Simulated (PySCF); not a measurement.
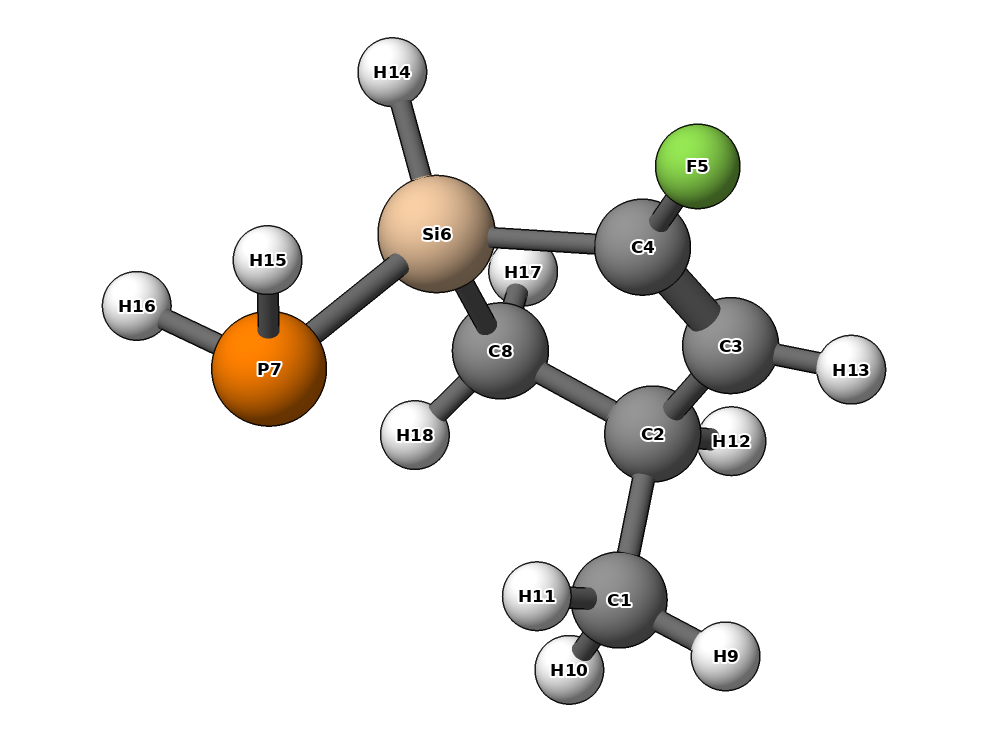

The thickness of each stick grows with its Mayer bond order. The computed structure is the end point of a GFN2-xTB optimisation. No frequency run is at hand to confirm it as a minimum. Computed with PBE0/pcSseg-1 (PySCF 2.14.0).

List the Mayer bond orders of C1–C2, C2–C3, C2–C8, C3–C4, C4–F5, C4–Si6, Si6–P7, Si6–C8 (bonds between heavy atoms, one of each equivalent set).

```
  bond  Mayer order  length (Å)
 C1–C2         1.00       1.532
 C2–C3         1.02       1.499
 C2–C8         1.00       1.539
 C3–C4         1.80       1.325
 C4–F5         0.90       1.352
C4–Si6         0.88       1.889
Si6–P7         1.06       2.245
Si6–C8         0.91       1.908
```

The geometry is semi-empirical. Around P, Si such bond lengths and angles can be off by a tenth of an ångström or more and by several degrees, and values that hang on the shape move with them.

Cost: the PBE0/pcSseg-1 NMR shielding run behind this (18 atoms in its input) took 41 s (wall time) on one thread of Arm Neoverse V1, with a peak memory of 0.91 GiB. The host was shared with other jobs.
